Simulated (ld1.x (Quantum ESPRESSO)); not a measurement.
# Pseudopotential generation for bromine: ultrasoft, PBE

Task: generate the file, and judge it by its errors in other configurations, its logarithmic derivatives, its ghosts and its cutoff.

The numbers are computed with ld1.x (Quantum ESPRESSO) 7.5 (PBE, scalar-relativistic, spin-unpolarised reference atom).

### Step 1. Settings

The settings as typed:

| Quantity | Value |
| --- | --- |
| element | bromine (Br, Z = 35) |
| type | ultrasoft |
| frozen core | [Ar] |
| valence charge | 17 |
| reference configuration | 3d10 4s1.5 4p5.5 |
| partial waves | 4s (bound): rcut 1.35, rcutus 1.65 bohr; 4s channel at -0.7 Ry: rcut 1.35, rcutus 1.65 bohr; 4p (bound): rcut 1.35, rcutus 1.55 bohr; 4p channel at -0.25 Ry: rcut 1.35, rcutus 1.55 bohr; 3d (bound): rcut 0.55, rcutus 0.60 bohr; 3d channel at -4.15 Ry: rcut 0.55, rcutus 0.60 bohr |
| local potential | all-electron potential smoothed inside 1.55 bohr (lloc = -1) |
| core correction | not asked for |
| augmentation charge | PSQ, radius 0.50 bohr |

The nodes and maxima of the atom's own shells, from an earlier all-electron run, set the scale for the radii.

All-electron outer shells of the reference configuration (PBE, scalar-relativistic, ld1.x):

```
shell  level (eV)  outermost node (bohr)  outermost maximum (bohr)
   3s     -238.88                   0.23                      0.48
   3p     -174.29                   0.21                      0.48
   3d      -67.50                      –                      0.43
   4s      -20.54                   0.67                      1.41
   4p       -8.16                   0.70                      1.66
```

### Step 2. The generation run

Input file Br.in:

```
 &input
   title='Br', zed=35., rel=1, dft='PBE', iswitch=3,
   config='[Ar] 3d10 4s1.5 4p5.5',
   nld=3, rlderiv=1.80, eminld=-7.0, emaxld=5.0, deld=0.02
 /
 &inputp
   pseudotype=3, tm=.true., lloc=-1, rcloc=1.55,
   nlcc=.false.,
   which_augfun='PSQ', rmatch_augfun=0.50,
   file_pseudopw='Br.UPF', file_wfcaegen='ae.wfc', file_wfcncgen='nc.wfc', file_beta='beta', file_chi='chi', file_wfcusgen='us.wfc'
 /
6
4S  1  0   1.50   0.00  1.35  1.65  0.0
4S  1  0   0.00  -0.70  1.35  1.65  0.0
4P  2  1   5.50   0.00  1.35  1.55  0.0
4P  2  1   0.00  -0.25  1.35  1.55  0.0
3D  3  2  10.00   0.00  0.55  0.60  0.0
3D  3  2   0.00  -4.15  0.55  0.60  0.0
 &test
   configts(1)='3d10 4s1.5 4p5.5'
 /
```

Run with:

```console
ld1.x < Br.in > Br.out
```

The output, Br.out (without the banner and most projector matrices):

```text
     Program LD1 v.7.5
     --------------------------- All-electron run ----------------------------

     Br
     scalar relativistic calculation

     atomic number is 35.00
     dft =PBE   lsd =0 sic =0 latt =0  beta=0.20 tr2=1.0E-14
     Exchange-correlation= PBE
                           (   1   4   3   4   0   0   0)
     mesh =1213 r(mesh) =  98.95369 a.u. xmin = -7.00 dx = 0.01250
     1 Ry =  13.60569312 eV, c = 137.03599908

     n l     nl                  e(Ry)          e(Ha)          e(eV)
     1 0     1S 1( 2.00)      -978.9241      -489.4621    -13318.9415
     2 0     2S 1( 2.00)      -127.4389       -63.7194     -1733.8945
     2 1     2P 1( 6.00)      -112.4050       -56.2025     -1529.3481
     3 0     3S 1( 2.00)       -17.5570        -8.7785      -238.8758
     3 1     3P 1( 6.00)       -12.8100        -6.4050      -174.2885
     3 2     3D 1(10.00)        -4.9611        -2.4806       -67.4997
     4 0     4S 1( 1.50)        -1.5093        -0.7547       -20.5357
     4 1     4P 1( 5.50)        -0.6000        -0.3000        -8.1632

     final scf error:  7.2E-16 reached in  35 iterations

     Etot =   -5212.376673 Ry,   -2606.188336 Ha,  -70917.997450 eV

     Ekin =    5325.131044 Ry,    2662.565522 Ha,   72452.098824 eV
     Encl =  -12566.975635 Ry,   -6283.487817 Ha, -170982.413967 eV
     Eh   =    2213.591690 Ry,    1106.795845 Ha,   30117.449234 eV
     Exc  =    -184.123772 Ry,     -92.061886 Ha,   -2505.131539 eV

     normalization and overlap integrals

     s(1S/1S) =  1.000000  <r> =   0.0427  <r2> =    0.0025  r(max) =   0.0279
     s(2S/2S) =  1.000000  <r> =   0.1895  <r2> =    0.0424  r(max) =   0.1584
     s(2P/2P) =  1.000000  <r> =   0.1654  <r2> =    0.0335  r(max) =   0.1280
     s(3S/3S) =  1.000000  <r> =   0.5514  <r2> =    0.3497  r(max) =   0.4817
     s(3P/3P) =  1.000000  <r> =   0.5640  <r2> =    0.3727  r(max) =   0.4817
     s(3D/3D) =  1.000000  <r> =   0.5900  <r2> =    0.4319  r(max) =   0.4305
     s(4S/4S) =  1.000000  <r> =   1.6683  <r2> =    3.1940  r(max) =   1.4115
     s(4P/4P) =  1.000000  <r> =   2.0869  <r2> =    5.1353  r(max) =   1.6606

     ------------------------ End of All-electron run ------------------------

     --------------------- Generating US pseudopotential ---------------------

      Generating local potential from pseudized AE potential:
      Matching radius rcloc =   1.5500

      Local pseudo, rcloc= 1.560 Estimated cut-off energy=    10.15 Ry
      Wfc-us  4S rcutus= 1.640  Estimated cut-off energy=    17.43 Ry
      Wfc-us  4S rcutus= 1.640  Estimated cut-off energy=    19.03 Ry
      Wfc-us  4P rcutus= 1.560  Estimated cut-off energy=    30.36 Ry
      Wfc-us  4P rcutus= 1.560  Estimated cut-off energy=    30.86 Ry
      Wfc-us  3D rcutus= 0.603  Estimated cut-off energy=   312.88 Ry
      Wfc-us  3D rcutus= 0.603  Estimated cut-off energy=   315.61 Ry

     Q pseudized with Bessel functions
     Expected ecutrho=    1915.1976 due to l1=  2   l2=  2

     ------------------- End of pseudopotential generation -------------------

     [... the all-electron block is printed once more ...]


     Computing logarithmic derivative in   1.80114
     Computing logarithmic derivative in   1.80114
     Computing the partial wave expansion
     R is outside the sphere for l=    0 j= 0.00
     R is outside the sphere for l=    0 j= 0.00
     R is outside the sphere for l=    1 j= 0.00
     R is outside the sphere for l=    1 j= 0.00
     R is outside the sphere for l=    2 j= 0.00
     R is outside the sphere for l=    2 j= 0.00

     ---------------------- Testing the pseudopotential ----------------------

     Br
     scalar relativistic calculation

     atomic number is 35.00   valence charge is 17.00
     dft =PBE   lsd =0 sic =0 latt =0  beta=0.20 tr2=1.0E-14
     mesh =1213 r(mesh) =  98.95369 xmin = -7.00 dx = 0.01250

     n l     nl             e AE (Ry)        e PS (Ry)    De AE-PS (Ry)
     3 2     3D   1(10.00)       -4.96114       -4.96114       -0.00000
     1 0     4S   1( 1.50)       -1.50935       -1.50936        0.00001
     2 1     4P   1( 5.50)       -0.59998       -0.59999        0.00000

     eps = 2.4E-15  iter =  4

     Etot =   -5212.376673 Ry,   -2606.188336 Ha,  -70917.997450 eV
     Etotps =  -311.794061 Ry,    -155.897030 Ha,   -4242.174309 eV

     Ekin =     294.427528 Ry,     147.213764 Ha,    4005.890599 eV
     Encl =    -624.406866 Ry,    -312.203433 Ha,   -8495.488198 eV
     Ehrt =     266.339827 Ry,     133.169914 Ha,    3623.737954 eV
     Ecxc =     -32.426908 Ry,     -16.213454 Ha,    -441.190561 eV
     Epseu=    -215.727643 Ry,    -107.863821 Ha,   -2935.124103 eV

     ---------------------- End of pseudopotential test ----------------------
```

Wall time 2.9 s (1 thread, shared host). This counts the later configuration tests of the new file too.

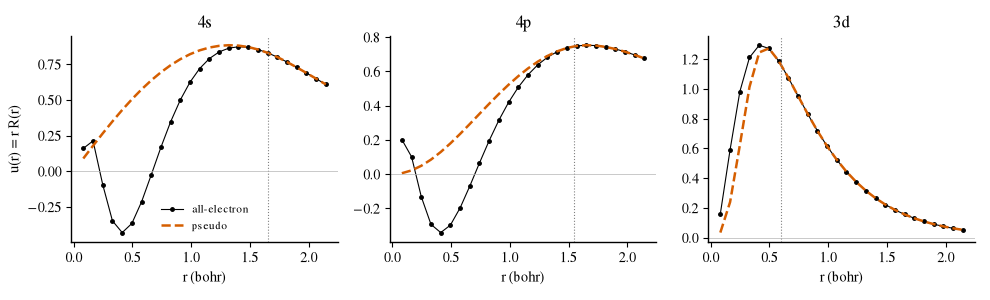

Bound waves of the atom and their pseudo partners (4s, 4p, 3d), with the matching radii dotted. The curves join 26 sampled radii, too few to resolve the innermost nodes.

### Step 3. Configuration tests

Input file Br.test.in:

```
 &input
   title='Br', zed=35., rel=1, dft='PBE', iswitch=2,
   config='[Ar] 3d10 4s1.5 4p5.5'
 /
 &test
   file_pseudo='Br.UPF', nconf=8,
   configts(1)='3d10 4s1.5 4p5.5',
   configts(2)='3d10 4s2 4p5',
   configts(3)='3d10 4s2 4p4',
   configts(4)='3d10 4s2 4p3',
   configts(5)='3d10 4s2 4p5.3',
   configts(6)='3d10 4s2 4p2',
   configts(7)='3d10 4s1 4p6',
   configts(8)='3d10 4s2 4p4.5'
 /
```

Run with:

```console
ld1.x < Br.test.in > Br.test.out
```

Br.test.out, the pseudopotential blocks, each with the warnings that came before it:

```text
     ---------------------- Testing the pseudopotential ----------------------

     Br
     scalar relativistic calculation

     atomic number is 35.00   valence charge is 17.00
     dft =PBE   lsd =0 sic =0 latt =0  beta=0.20 tr2=1.0E-14
     mesh =1213 r(mesh) =  98.95369 xmin = -7.00 dx = 0.01250

     n l     nl             e AE (Ry)        e PS (Ry)    De AE-PS (Ry)
     3 2     3D   1(10.00)       -4.96114       -4.96114       -0.00000
     1 0     4S   1( 1.50)       -1.50935       -1.50936        0.00001
     2 1     4P   1( 5.50)       -0.59998       -0.59999        0.00000

     eps = 2.3E-15  iter =  4

     Etot =   -5212.376673 Ry,   -2606.188336 Ha,  -70917.997450 eV
     Etotps =  -311.794061 Ry,    -155.897030 Ha,   -4242.174309 eV

     Ekin =     294.427528 Ry,     147.213764 Ha,    4005.890599 eV
     Encl =    -624.406866 Ry,    -312.203433 Ha,   -8495.488198 eV
     Ehrt =     266.339827 Ry,     133.169914 Ha,    3623.737954 eV
     Ecxc =     -32.426908 Ry,     -16.213454 Ha,    -441.190561 eV
     Epseu=    -215.727643 Ry,    -107.863821 Ha,   -2935.124103 eV

     ---------------------- End of pseudopotential test ----------------------

     Warning: n=3, l=2 expected 0 nodes, found 1
     ---------------------- Testing the pseudopotential ----------------------

     Br
     scalar relativistic calculation

     atomic number is 35.00   valence charge is 17.00
     dft =PBE   lsd =0 sic =0 latt =0  beta=0.20 tr2=1.0E-14
     mesh =1213 r(mesh) =  98.95369 xmin = -7.00 dx = 0.01250

     n l     nl             e AE (Ry)        e PS (Ry)    De AE-PS (Ry)
     3 2     3D   1(10.00)       -4.90371       -4.90549        0.00178
     1 0     4S   1( 2.00)       -1.47984       -1.47941       -0.00043
     2 1     4P   1( 5.00)       -0.57767       -0.57773        0.00006

     eps = 3.1E-15  iter = 17

     Etot =   -5212.829535 Ry,   -2606.414768 Ha,  -70924.158959 eV
     Etotps =  -312.246828 Ry,    -156.123414 Ha,   -4248.334527 eV
     dEtot_ae =      -0.452863 Ry
     dEtot_ps =      -0.452768 Ry,   Delta E=      -0.000095 Ry

     Ekin =     294.070587 Ry,     147.035294 Ha,    4001.034166 eV
     Encl =    -625.415219 Ry,    -312.707609 Ha,   -8509.207538 eV
     Ehrt =     267.078566 Ry,     133.539283 Ha,    3633.789014 eV
     Ecxc =     -32.452657 Ry,     -16.226328 Ha,    -441.540891 eV
     Epseu=    -215.528107 Ry,    -107.764053 Ha,   -2932.409278 eV

     ---------------------- End of pseudopotential test ----------------------

     ---------------------- Testing the pseudopotential ----------------------

     Br
     scalar relativistic calculation

     atomic number is 35.00   valence charge is 17.00
     dft =PBE   lsd =0 sic =0 latt =0  beta=0.20 tr2=1.0E-14
     mesh =1213 r(mesh) =  98.95369 xmin = -7.00 dx = 0.01250

     n l     nl             e AE (Ry)        e PS (Ry)    De AE-PS (Ry)
     3 2     3D   1(10.00)       -5.72681       -5.72955        0.00274
     1 0     4S   1( 2.00)       -2.23398       -2.23343       -0.00056
     2 1     4P   1( 4.00)       -1.28406       -1.28419        0.00013

     eps = 1.1E-15  iter = 16

     Etot =   -5211.906836 Ry,   -2605.953418 Ha,  -70911.604995 eV
     Etotps =  -311.323870 Ry,    -155.661935 Ha,   -4235.777043 eV
     dEtot_ae =       0.469837 Ry
     dEtot_ps =       0.470190 Ry,   Delta E=      -0.000354 Ry

     Ekin =     293.775224 Ry,     146.887612 Ha,    3997.015542 eV
     Encl =    -611.419506 Ry,    -305.709753 Ha,   -8318.786167 eV
     Ehrt =     253.957053 Ry,     126.978527 Ha,    3455.261734 eV
     Ecxc =     -31.796064 Ry,     -15.898032 Ha,    -432.607488 eV
     Epseu=    -215.840578 Ry,    -107.920289 Ha,   -2936.660664 eV

     ---------------------- End of pseudopotential test ----------------------

     ---------------------- Testing the pseudopotential ----------------------

     Br
     scalar relativistic calculation

     atomic number is 35.00   valence charge is 17.00
     dft =PBE   lsd =0 sic =0 latt =0  beta=0.20 tr2=1.0E-14
     mesh =1213 r(mesh) =  98.95369 xmin = -7.00 dx = 0.01250

     n l     nl             e AE (Ry)        e PS (Ry)    De AE-PS (Ry)
     3 2     3D   1(10.00)       -6.67274       -6.67721        0.00447
     1 0     4S   1( 2.00)       -3.07502       -3.07422       -0.00081
     2 1     4P   1( 3.00)       -2.07453       -2.07470        0.00017

     eps = 3.0E-15  iter = 18

     Etot =   -5210.233974 Ry,   -2605.116987 Ha,  -70888.844544 eV
     Etotps =  -309.650566 Ry,    -154.825283 Ha,   -4213.010583 eV
     dEtot_ae =       2.142699 Ry
     dEtot_ps =       2.143494 Ry,   Delta E=      -0.000795 Ry

     Ekin =     293.346776 Ry,     146.673388 Ha,    3991.186209 eV
     Encl =    -595.325798 Ry,    -297.662899 Ha,   -8099.820113 eV
     Ehrt =     239.805867 Ry,     119.902934 Ha,    3262.725036 eV
     Ecxc =     -31.044521 Ry,     -15.522260 Ha,    -422.382221 eV
     Epseu=    -216.432891 Ry,    -108.216445 Ha,   -2944.719494 eV

     ---------------------- End of pseudopotential test ----------------------

     ---------------------- Testing the pseudopotential ----------------------

     Br
     scalar relativistic calculation

     atomic number is 35.00   valence charge is 17.00
     dft =PBE   lsd =0 sic =0 latt =0  beta=0.20 tr2=1.0E-14
     mesh =1213 r(mesh) =  98.95369 xmin = -7.00 dx = 0.01250

     n l     nl             e AE (Ry)        e PS (Ry)    De AE-PS (Ry)
     3 2     3D   1(10.00)       -4.68571       -4.68733        0.00161
     1 0     4S   1( 2.00)       -1.27532       -1.27491       -0.00041
     2 1     4P   1( 5.30)       -0.38640       -0.38645        0.00005

     eps = 6.3E-15  iter = 15

     Etot =   -5212.973845 Ry,   -2606.486922 Ha,  -70926.122387 eV
     Etotps =  -312.391180 Ry,    -156.195590 Ha,   -4250.298526 eV
     dEtot_ae =      -0.597172 Ry
     dEtot_ps =      -0.597119 Ry,   Delta E=      -0.000053 Ry

     Ekin =     294.129448 Ry,     147.064724 Ha,    4001.835009 eV
     Encl =    -629.120702 Ry,    -314.560351 Ha,   -8559.623211 eV
     Ehrt =     270.706540 Ry,     135.353270 Ha,    3683.150107 eV
     Ecxc =     -32.624040 Ry,     -16.312020 Ha,    -443.872673 eV
     Epseu=    -215.482426 Ry,    -107.741213 Ha,   -2931.787758 eV

     ---------------------- End of pseudopotential test ----------------------

     ---------------------- Testing the pseudopotential ----------------------

     Br
     scalar relativistic calculation

     atomic number is 35.00   valence charge is 17.00
     dft =PBE   lsd =0 sic =0 latt =0  beta=0.20 tr2=1.0E-14
     mesh =1213 r(mesh) =  98.95369 xmin = -7.00 dx = 0.01250

     n l     nl             e AE (Ry)        e PS (Ry)    De AE-PS (Ry)
     3 2     3D   1(10.00)       -7.72172       -7.72882        0.00710  !
     1 0     4S   1( 2.00)       -3.98388       -3.98245       -0.00143
     2 1     4P   1( 2.00)       -2.93163       -2.93161       -0.00002

     eps = 7.6E-15  iter = 22

     Etot =   -5207.736308 Ry,   -2603.868154 Ha,  -70854.862071 eV
     Etotps =  -307.152366 Ry,    -153.576183 Ha,   -4179.020833 eV
     dEtot_ae =       4.640365 Ry
     dEtot_ps =       4.641695 Ry,   Delta E=      -0.001330 Ry

     Ekin =     292.802448 Ry,     146.401224 Ha,    3983.780254 eV
     Encl =    -577.468495 Ry,    -288.734247 Ha,   -7856.859125 eV
     Ehrt =     225.082924 Ry,     112.541462 Ha,    3062.409195 eV
     Ecxc =     -30.231570 Ry,     -15.115785 Ha,    -411.321463 eV
     Epseu=    -217.337674 Ry,    -108.668837 Ha,   -2957.029694 eV

     ---------------------- End of pseudopotential test ----------------------

     ---------------------- Testing the pseudopotential ----------------------

     Br
     scalar relativistic calculation

     atomic number is 35.00   valence charge is 17.00
     dft =PBE   lsd =0 sic =0 latt =0  beta=0.20 tr2=1.0E-14
     mesh =1213 r(mesh) =  98.95369 xmin = -7.00 dx = 0.01250

     n l     nl             e AE (Ry)        e PS (Ry)    De AE-PS (Ry)
     3 2     3D   1(10.00)       -5.01740       -5.01577       -0.00163
     1 0     4S   1( 1.00)       -1.53798       -1.53852        0.00055
     2 1     4P   1( 6.00)       -0.62168       -0.62165       -0.00003

     eps = 1.8E-15  iter = 12

     Etot =   -5211.920279 Ry,   -2605.960139 Ha,  -70911.787892 eV
     Etotps =  -311.337496 Ry,    -155.668748 Ha,   -4235.962428 eV
     dEtot_ae =       0.456394 Ry
     dEtot_ps =       0.456565 Ry,   Delta E=      -0.000171 Ry

     Ekin =     294.785512 Ry,     147.392756 Ha,    4010.761217 eV
     Encl =    -623.413253 Ry,    -311.706627 Ha,   -8481.969412 eV
     Ehrt =     265.620349 Ry,     132.810175 Ha,    3613.948960 eV
     Ecxc =     -32.404929 Ry,     -16.202464 Ha,    -440.891516 eV
     Epseu=    -215.925176 Ry,    -107.962588 Ha,   -2937.811677 eV

     ---------------------- End of pseudopotential test ----------------------

     ---------------------- Testing the pseudopotential ----------------------

     Br
     scalar relativistic calculation

     atomic number is 35.00   valence charge is 17.00
     dft =PBE   lsd =0 sic =0 latt =0  beta=0.20 tr2=1.0E-14
     mesh =1213 r(mesh) =  98.95369 xmin = -7.00 dx = 0.01250

     n l     nl             e AE (Ry)        e PS (Ry)    De AE-PS (Ry)
     3 2     3D   1(10.00)       -5.29816       -5.30034        0.00217
     1 0     4S   1( 2.00)       -1.84438       -1.84390       -0.00048
     2 1     4P   1( 4.50)       -0.91887       -0.91896        0.00009

     eps = 3.1E-15  iter = 16

     Etot =   -5212.456550 Ry,   -2606.228275 Ha,  -70919.084238 eV
     Etotps =  -311.873734 Ry,    -155.936867 Ha,   -4243.258318 eV
     dEtot_ae =      -0.079878 Ry
     dEtot_ps =      -0.079673 Ry,   Delta E=      -0.000204 Ry

     Ekin =     293.940964 Ry,     146.970482 Ha,    3999.270550 eV
     Encl =    -618.709040 Ry,    -309.354520 Ha,   -8417.965326 eV
     Ehrt =     260.685029 Ry,     130.342515 Ha,    3546.800507 eV
     Ecxc =     -32.138828 Ry,     -16.069414 Ha,    -437.271025 eV
     Epseu=    -215.651860 Ry,    -107.825930 Ha,   -2934.093024 eV

     ---------------------- End of pseudopotential test ----------------------
```

Excitation and ionisation energies from 3d10 4s1.5 4p5.5, with the error of the potential. A star marks tests that logged a warning.

```tsv
valence configuration	charge	ΔE all-electron (eV)	error AE − PS (meV)
3d10 4s2 4p5 *	0	-6.162	-1.3
3d10 4s2 4p4	+1	6.392	-4.8
3d10 4s2 4p3	+2	29.153	-11
3d10 4s2 4p5.3	-0.3	-8.125	-0.7
3d10 4s2 4p2	+3	63.135	-18
3d10 4s1 4p6	0	6.210	-2.3
3d10 4s2 4p4.5	+0.5	-1.087	-2.8
```

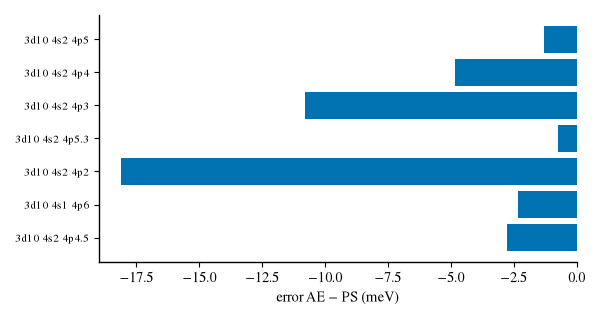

Error of the potential in each test configuration.

### Step 4. Logarithmic derivatives

Taken from the files of the generation run. The phase is arctan(r·u′/u) with u = r·R, unwrapped, with energies in Ry. A pole is an energy at which the radial function vanishes at the test radius. The pseudo phase is shifted by a multiple of π to meet the all-electron one at the reference energy. Levels narrower than the energy grid can be missing from the poles. The last column is the largest difference on the grid between −1 and +1 Ry.

```tsv
channel	radius (bohr)	reference (Ry)	poles AE	poles PS	window around the reference with phases within 0.05 rad (Ry)	largest difference near zero (rad)
s	1.80	-1.51	1.49	1.48	the whole range	0.000
p	1.80	-0.60	3.35	3.31	the whole range	0.000
d	1.80	-4.96	-4.90	-4.90	the whole range	0.001
```

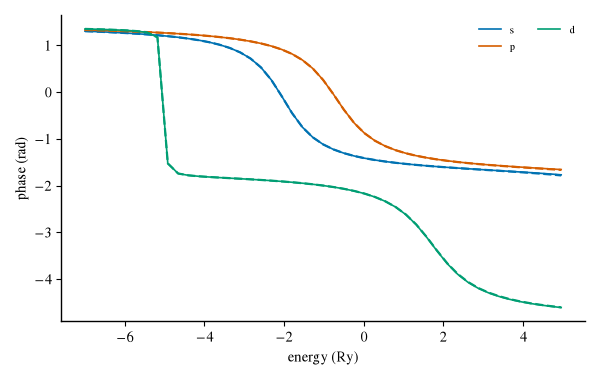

Phases by channel: all-electron solid, pseudo dashed.

### Step 5. Plane-wave convergence, by spherical Bessel functions

This step uses the generator's waves and projectors in a separate script. Basis: spherical Bessel functions vanishing at 20 bohr, q² up to the cutoff; potential fixed at the reference.

All-electron valence levels (Ry): 4s -1.5093, 4p -0.6000, 3d -4.9611. The lowest levels of each channel (Ry) by cutoff; the last column sums, over occupied levels, occupation times the distance from the level at 400 Ry. A positive value at high cutoff is not a bound level.

```tsv
cutoff (Ry)	s #1	p #1	d #1	f #1	Σ f·Δε (mRy)
8	-1.5080	-0.5872	0.0696	0.1180	50359.9
25	-1.5092	-0.5999	0.0072	0.1180	49664.1
50	-1.5094	-0.6001	-0.5270	0.1180	44321.3
100	-1.5095	-0.6001	-2.2864	0.1180	26726.3
180	-1.5095	-0.6001	-4.6107	0.1180	3483.7
400	-1.5095	-0.6001	-4.9591	0.1180	0.0
```

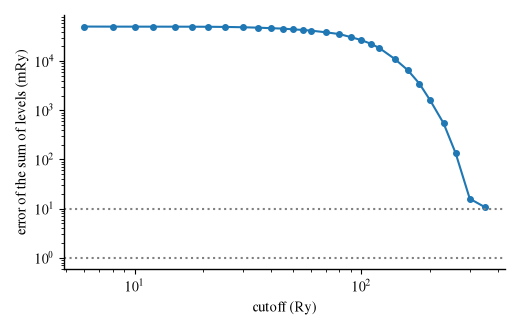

Occupation-weighted error of the valence levels against the cutoff; the dotted lines mark 10 and 1 mRy.

The sum stays within 10 mRy only somewhere over 300 Ry and within 1 mRy only somewhere over 300 Ry. The sum leaves out empty levels, which can need more. Ghost test: no level below the all-electron spectrum of its channel (s, p, d, f tested).

### Step 6. Results

| quantity | value |
| --- | --- |
| cutoffs for 10 and 1 mRy, occupied levels | over 300 Ry and over 300 Ry |
| bound ghosts | none found |
| largest test error (AE − PS) | -18 meV, for 3d10 4s2 4p2 |
| largest phase difference near zero energy, channels read | 0.001 rad |
| lowest eigenvalue of the overlap (Bessel basis) | 0.370 (s) |
| density cutoff estimated by the generator | 1915 Ry |

What this shows: By total energies transferability is good: the largest error is 18 meV on 63.1 eV, for 3d10 4s2 4p2. The potential is very hard: the looser tolerance needs over 300 Ry. The slowest occupied level is 3d: taken alone it needs over 300 Ry to come within 1 mRy, against 12 Ry for 4s. The Bessel-basis test finds no level below the valence levels. Near zero energy the phases of the channels with partial waves agree within 0.001 rad.
